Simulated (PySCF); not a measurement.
# 4-(methylthio)pyridine: a tour of settings, part 2 of 2

PySCF 2.14.0. Atoms count from 0.

## (6) J couplings: PBE0/pcSseg-1

The job: settings as JSON, then the geometry in Å.

```
{"job": {"kind": "j", "xc": "PBE0", "basis": "pcSseg-1"}, "charge": 0, "multiplicity": 1}
C      2.721373     0.272573    -0.157336
S      1.636492    -1.176621    -0.292871
C      0.019851    -0.514657    -0.077287
C     -1.049407    -1.407587    -0.151665
C     -2.330469    -0.918434     0.015903
N     -2.605250     0.357603     0.239894
C     -1.588756     1.197396     0.305399
C     -0.261315     0.825646     0.159106
H      2.628898     0.714092     0.830735
H      3.730110    -0.102302    -0.301017
H      2.481865     0.990141    -0.936618
H     -0.868812    -2.454229    -0.338733
H     -3.185040    -1.580189    -0.031982
H     -1.847261     2.233211     0.484699
H      0.513305     1.571348     0.229860
```

Method: PBE0/pcSseg-1 indirect spin-spin coupling, non-relativistic, gas phase.

Standard output:

```text
coarse grid: 13544 points
cycle   1  E = -685.1708810757  dE =  1.348e+00  |g| = 3.477e-01  |ddm| = 3.840e+00
cycle   2  E = -685.1598443498  dE =  1.104e-02  |g| = 4.316e-01  |ddm| = 9.365e-01
cycle   3  E = -685.2012413017  dE = -4.140e-02  |g| = 1.027e-01  |ddm| = 5.288e-01
cycle   4  E = -685.2033795159  dE = -2.138e-03  |g| = 4.305e-02  |ddm| = 1.355e-01
cycle   5  E = -685.2038414327  dE = -4.619e-04  |g| = 1.098e-02  |ddm| = 5.679e-02
cycle   6  E = -685.2038707727  dE = -2.934e-05  |g| = 2.649e-03  |ddm| = 1.374e-02
cycle   7  E = -685.2038721199  dE = -1.347e-06  |g| = 9.109e-04  |ddm| = 2.551e-03
final grid: 127592 points
cycle   8  E = -685.2528950465  dE = -4.012e-05  |g| = 9.412e-03  |ddm| = 4.688e-02
cycle   9  E = -685.2528820531  dE =  1.299e-05  |g| = 1.180e-02  |ddm| = 2.133e-02
cycle  10  E = -685.2529173225  dE = -3.527e-05  |g| = 1.170e-03  |ddm| = 1.311e-02
cycle  11  E = -685.2529176398  dE = -3.173e-07  |g| = 4.895e-04  |ddm| = 1.796e-03
cycle  12  E = -685.2529176964  dE = -5.657e-08  |g| = 1.077e-04  |ddm| = 5.869e-04
cycle  13  E = -685.2529176989  dE = -2.578e-09  |g| = 4.250e-05  |ddm| = 1.739e-04
cycle  14  E = -685.2529176994  dE = -4.188e-10  |g| = 1.419e-05  |ddm| = 4.885e-05
converged SCF energy = -685.2529176994

Indirect spin-spin couplings (Hz)
  i      j    bonds     total        FC       PSO       DSO        SD
  0 C    1 S    1     -8.524    -9.715     1.159     0.032         -
  0 C    2 C    2     -1.101    -0.926    -0.190     0.015         -
  0 C    3 C    3      2.822     2.912    -0.018    -0.072         -
  0 C    4 C    4      0.660     0.648     0.068    -0.056         -
  0 C    6 C    4      0.704     0.711     0.020    -0.028         -
  0 C    7 C    3      4.172     4.273    -0.155     0.053         -
  0 C    8 H    1    149.500   147.870     0.901     0.730         -
  0 C    9 H    1    147.413   145.768     0.957     0.689         -
  0 C   10 H    1    149.352   147.723     0.898     0.731         -
  0 C   11 H    4     -0.153     0.039     0.140    -0.331         -
  0 C   14 H    4      0.542     0.398    -0.297     0.441         -
  1 S    2 C    1    -13.310   -10.170    -3.194     0.055         -
  1 S    3 C    2      6.452     6.809    -0.361     0.004         -
  1 S    4 C    3      1.686     1.344     0.358    -0.016         -
  1 S    5 N    4     -0.771    -0.243    -0.103     0.008    -0.433
  1 S    6 C    3     -0.259    -0.450     0.208    -0.017         -
  1 S    7 C    2     -1.785    -0.668    -1.115    -0.001         -
  1 S    8 H    2     -0.349    -0.541     0.240    -0.048         -
  1 S    9 H    2      5.617     5.137     0.517    -0.037         -
  1 S   10 H    2     -0.364    -0.568     0.253    -0.048         -
  1 S   11 H    3      1.727     1.799    -0.109     0.038         -
  1 S   12 H    4      0.891     0.809     0.159    -0.077         -
  1 S   13 H    4      0.374     0.303     0.155    -0.085         -
  1 S   14 H    3      0.794     0.814    -0.017    -0.003         -
  2 C    3 C    1     82.305    88.400    -6.406     0.312         -
  2 C    4 C    2     -4.586    -4.726     0.108     0.033         -
  2 C    5 N    3     -5.212    -3.899    -0.148    -0.001    -1.164
  2 C    6 C    2     -4.941    -5.095     0.119     0.035         -
  2 C    7 C    1     82.974    89.092    -6.433     0.316         -
  2 C    8 H    3      0.881     0.986    -0.213     0.108         -
  2 C    9 H    3      8.233     8.502     0.142    -0.411         -
  2 C   10 H    3      1.027     1.125    -0.215     0.118         -
  2 C   11 H    2     -4.213    -3.148    -0.932    -0.133         -
  2 C   12 H    3      7.556     7.670     0.309    -0.423         -
  2 C   13 H    3      7.281     7.387     0.315    -0.420         -
  2 C   14 H    2     -4.024    -2.980    -0.909    -0.135         -
  3 C    4 C    1     79.202    86.074    -7.138     0.266         -
  3 C    5 N    2      3.625     3.149    -0.106     0.015     0.567
  3 C    6 C    3     14.255    13.639     0.607     0.009         -
  3 C    7 C    2     -4.419    -4.644     0.211     0.014         -
  3 C    8 H    4     -0.229    -0.125     0.110    -0.214         -
  3 C   10 H    4     -0.245    -0.142     0.106    -0.209         -
  3 C   11 H    1    159.242   157.840     0.378     1.024         -
  3 C   12 H    2      5.384     6.469    -0.782    -0.303         -
  3 C   13 H    4     -2.943    -2.877     0.390    -0.456         -
  3 C   14 H    3      4.573     4.687     0.353    -0.467         -
  4 C    5 N    1    -11.634   -16.528     5.627    -0.095    -0.639
  4 C    6 C    2     -8.270    -8.175    -0.056    -0.038         -
  4 C    7 C    3     13.835    13.254     0.573     0.008         -
  4 C    8 H    5     -0.278    -0.209     0.105    -0.174         -
  4 C    9 H    5      0.328     0.416     0.171    -0.258         -
  4 C   10 H    5     -0.266    -0.198     0.102    -0.171         -
  4 C   11 H    2     -1.561    -0.269    -1.023    -0.270         -
  4 C   12 H    1    175.104   174.161    -0.045     0.988         -
  4 C   13 H    3     11.474    11.751     0.344    -0.620         -
  4 C   14 H    4     -1.771    -1.776     0.442    -0.437         -
  5 N    6 C    1    -12.144   -17.207     5.855    -0.094    -0.698
  5 N    7 C    2      3.518     3.011    -0.043     0.014     0.535
  5 N    8 H    6     -0.153    -0.186    -0.040     0.063     0.010
  5 N   10 H    6     -0.151    -0.184    -0.040     0.062     0.011
  5 N   11 H    3     -1.298    -1.451    -0.084     0.215     0.022
  5 N   12 H    2     -7.735    -8.824     1.019     0.121    -0.051
  5 N   13 H    2     -7.683    -8.799     1.050     0.122    -0.056
  5 N   14 H    3     -1.231    -1.403    -0.064     0.210     0.026
  6 C    7 C    1     77.317    83.948    -6.900     0.270         -
  6 C    8 H    5     -0.272    -0.288     0.057    -0.041         -
  6 C   10 H    5     -0.263    -0.281     0.055    -0.038         -
  6 C   11 H    4     -1.882    -1.888     0.454    -0.447         -
  6 C   12 H    3     11.340    11.614     0.347    -0.621         -
  6 C   13 H    1    175.109   174.168    -0.055     0.996         -
  6 C   14 H    2     -1.845    -0.561    -1.064    -0.220         -
  7 C    8 H    4      0.496     0.461    -0.253     0.288         -
  7 C    9 H    4      0.691     0.829     0.119    -0.256         -
  7 C   10 H    4      0.499     0.460    -0.256     0.295         -
  7 C   11 H    3      4.651     4.768     0.358    -0.475         -
  7 C   12 H    4     -2.761    -2.690     0.382    -0.453         -
  7 C   13 H    2      5.854     6.900    -0.764    -0.282         -
  7 C   14 H    1    158.169   156.687     0.406     1.075         -
  8 H    9 H    2    -13.312   -13.390     2.644    -2.567         -
  8 H   10 H    2     -9.414    -9.515     2.669    -2.568         -
  8 H   11 H    5     -0.518    -0.129     0.708    -1.097         -
  8 H   12 H    6     -0.215    -0.011     0.684    -0.888         -
  9 H   10 H    2    -13.416   -13.494     2.634    -2.555         -
  9 H   11 H    5     -0.316     0.132     0.677    -1.124         -
  9 H   14 H    5     -0.282    -0.167     0.755    -0.870         -
 10 H   11 H    5     -0.508    -0.125     0.695    -1.078         -
 10 H   12 H    6     -0.212    -0.010     0.680    -0.882         -
 11 H   12 H    3      4.182     4.295     0.237    -0.350         -
 11 H   13 H    5      0.706     1.027     1.604    -1.926         -
 11 H   14 H    4      0.775     1.134     1.586    -1.945         -
 12 H   13 H    4     -1.272    -0.916     1.724    -2.080         -
 12 H   14 H    5      0.611     0.929     1.575    -1.893         -
 13 H   14 H    3      4.172     4.265     0.083    -0.176         -
```

Wall time 34 s (1 thread of Intel Xeon Platinum 8488C, shared host); peak memory 0.87 GiB.

This basis has no tight s functions, so the Fermi-contact terms are rough.

A choice of the couplings up to four bonds, sorted by the number of bonds, with means over like pairs; isotopes 13C, 1H, 15N, 33S:

```tsv
pair	bonds	J (Hz)	Fermi contact (Hz)	dihedral (°)
C4–H12	1	175.1	174.2	–
C3–H11	1	158.7	157.3	–
C0–H8	1	148.8	147.1	–
C2–C3	1	82.6	88.7	–
C3–C4	1	78.3	85.0	–
S1–C2	1	-13.3	-10.2	–
C4–N5	1	-11.9	-16.9	–
C0–S1	1	-8.5	-9.7	–
H8–H9	2	-12.0	-12.1	–
C4–C6	2	-8.3	-8.2	–
N5–H12	2	-7.7	-8.8	–
C3–H12	2	5.6	6.7	–
C2–C4	2	-4.8	-4.9	–
C3–C7	2	-4.4	-4.6	–
C2–H11	2	-4.1	-3.1	–
C3–N5	2	3.6	3.1	–
S1–C3	2	2.3	3.1	–
C3–C6	3	14.0	13.4	–
C4–H13	3	11.4	11.7	180
C2–H12	3	7.4	7.5	-180
C2–N5	3	-5.2	-3.9	–
C3–H14	3	4.6	4.7	180
H11–H12	3	4.2	4.3	0
C0–C3	3	3.5	3.6	–
C2–H8	3	3.4	3.5	–
N5–H11	3	-1.3	-1.4	-180
C3–H13	4	-2.9	-2.8	–
C4–H14	4	-1.8	-1.8	–
H12–H13	4	-1.3	-0.9	–
```

Means hide unlike values in this fixed geometry: S1–C3 from -1.8 to 6.5 Hz; C2–H8 from 0.9 to 8.2 Hz. They hold only if the pairs exchange fast.

The spin-dipole term was solved for some atoms only; pairs without it lack that part.

The response was solved for the nuclei of C, H, N alone, so couplings that need other nuclei can be missing.

Quadrupole couplings from the field gradients of the same density:

```tsv
atom	isotope	eQq/h (MHz)	η
S1	33S	43.6	0.76
N5	14N	-5.312	0.32
```

Joined with the shifts from before (PBE0/pcSseg-1, scaled to CDCl3), the couplings predict the line list below for 300 MHz.

1H NMR δ 8.34 (d, J = 4.2 Hz, 2H), 6.70 (d, J = 4.2 Hz, 2H), 2.38 (s, 3H). The letters are first-order; like nuclei with unlike couplings give more lines.

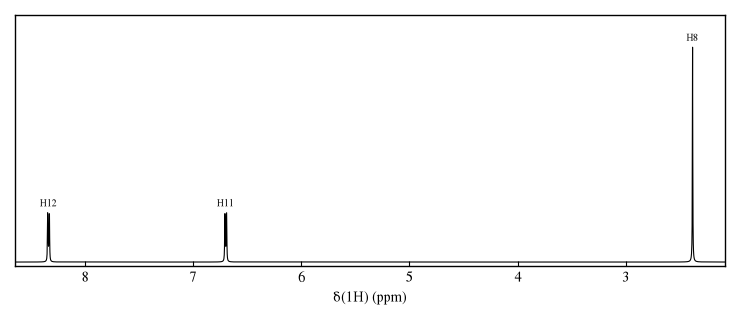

Simulated proton spectrum at 300 MHz, by exact diagonalisation of each spin system; lines 1.2 Hz wide, exchangeable protons uncoupled.

## (7) Comparing the runs: NMR shifts

Shifts (ppm) of some atoms, chosen among heavy atoms and hydrogens apart, means over like atoms, with basis size and wall time:

```tsv
run	C2	C4	C3	C0	H11	H8	N5	functions	time
PBE0/pcSseg-1	158.6	155.0	122.6	17.8	7.00	2.41	342.3	178	23 s
wB97X/pcseg-1	162.8	155.7	124.0	17.1	7.02	2.42	324.1	151	26 s
PBE0/pcseg-1	161.0	153.8	123.5	18.2	6.96	2.47	325.6	151	18 s
```

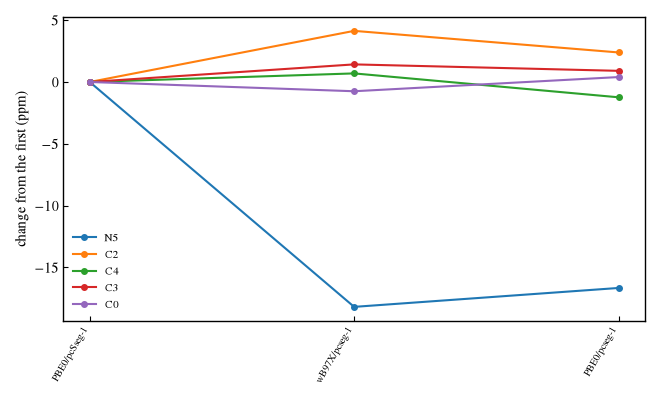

How five of the tabulated atoms move from run to run.

## (8) Summary of results

The summary covers parts 1 to 2.

```
                                                               quantity                                            value
13C shifts against TMS (PBE0/pcSseg-1, means over atoms taken as alike)                    158.6, 155.0, 122.6, 17.8 ppm
 1H shifts against TMS (PBE0/pcSseg-1, means over atoms taken as alike)                             8.74, 7.00, 2.41 ppm
                                 33S shifts against CS2 (PBE0/pcSseg-1)                                           20 ppm
                                 15N shifts against NH3 (PBE0/pcSseg-1)                                        342.3 ppm
                                        lowest singlet (PBE0/def2-SVPD)                      4.95 eV (251 nm), f = 0.004
                               brightest single state of those computed                      state 4, 5.16 eV, f = 0.222
                                                         lowest triplet                                          3.88 eV
                          largest coupling of the table (PBE0/pcSseg-1)  1J(C,H) C4–H12, 175.1 Hz (mean over like pairs)
                                               range of the shift of N5                               324.1 to 342.3 ppm
```

What this shows: Single values in the summary come from the first sound run of each kind (PBE0/pcSseg-1; PBE0/def2-SVPD; PBE0/pcSseg-1), which need not be the best level. At PBE0/pcSseg-1: The largest span, 683 ppm, is at N5, where the paramagnetic term is -406 ppm. NICS(1)zz of -26 ppm above the planar ring from C2 marks a diatropic (aromatic) ring current. The lowest singlet, at 4.95 eV, is HOMO−1→LUMO 0.97 and is weak; of the 6 states computed, the strongest absorption comes from state 4 at 5.16 eV (the last state computed absorbs too, and its partners may lie past the list). The lowest triplet lies 1.06 eV below the lowest singlet (triplets in Tamm-Dancoff, singlets in full TDDFT). In the run at PBE0/pcSseg-1, the largest coupling of the table is C4–H12 (mean over like pairs), 175.1 Hz, of which the Fermi-contact term gives 174.2 Hz. Couplings across rotatable bonds belong to this one conformer; where others are populated, the observed values are averages. Among the atoms with a shift in every run: In ppm, N5 moves most: its shift spreads over 18.2 ppm, from 324.1 (wB97X/pcseg-1) to 342.3 (PBE0/pcSseg-1). Couplings from bases without tight functions are rough.
